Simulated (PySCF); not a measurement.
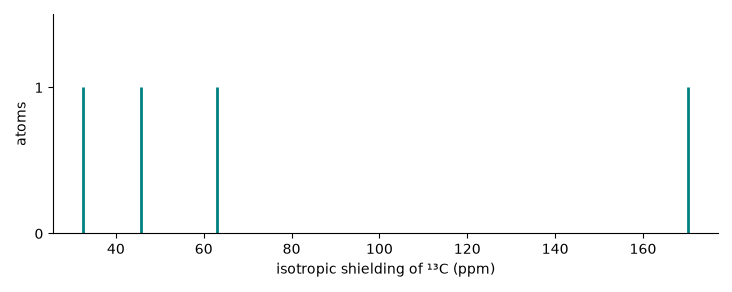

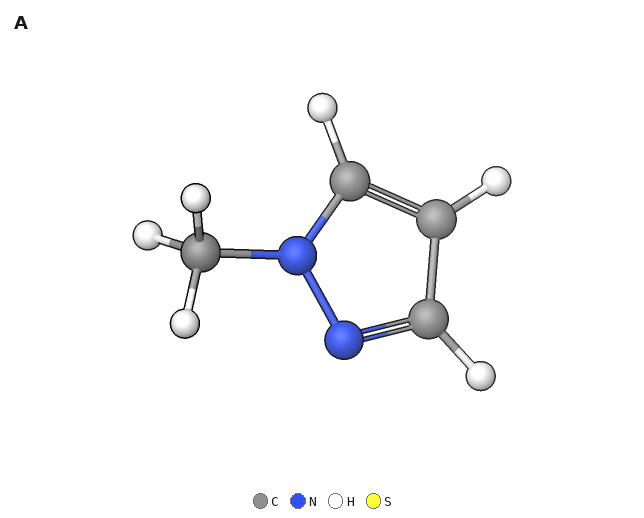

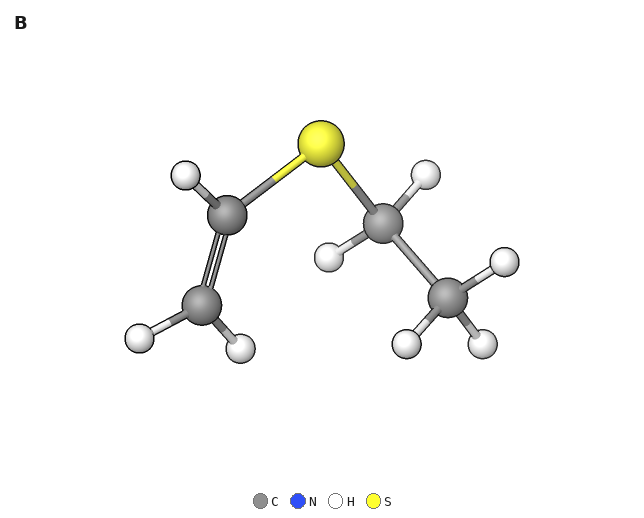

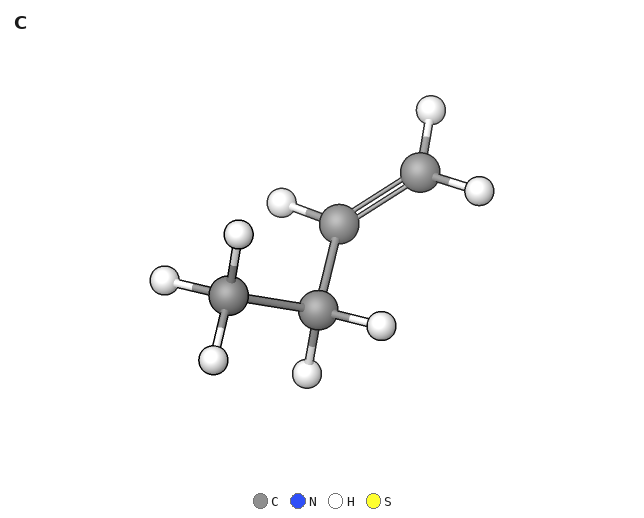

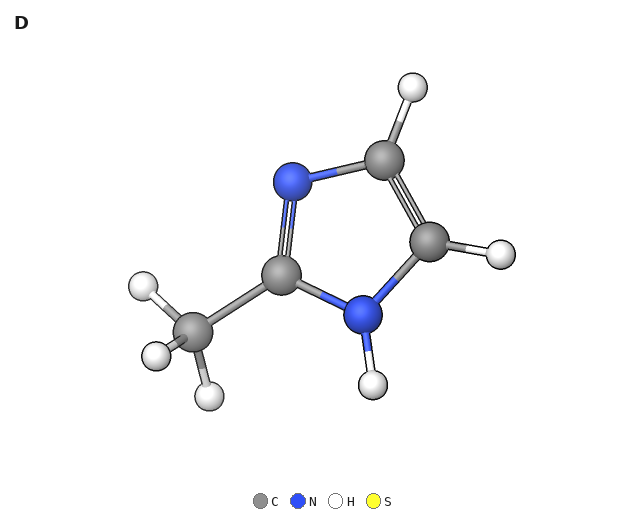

The sticks are computed shieldings of one of the molecules, for one fixed geometry (PBE0-D3(BJ)/def2-TZVP) with near-equal lines merged to their mean. Low shielding means a high chemical shift. Method: GIAO ωB97X-D/pcSseg-2 NMR shielding, non-relativistic, gas phase (PySCF 2.14.0).

> Which molecule gives this pattern?

D, `Cc1ncc[nH]1`. Its 4 C atoms give lines at 32.6, 45.7, 63.0, 170.2 ppm.

Cost: 4 timed runs behind this (wB97X-D/pcSseg-2 NMR shielding; inputs of 12 to 13 atoms) took 20 to 51 s of wall time each, on one thread of AMD EPYC 7R43 or Intel Xeon 6975P-C. The hosts were shared, so the times are rough.
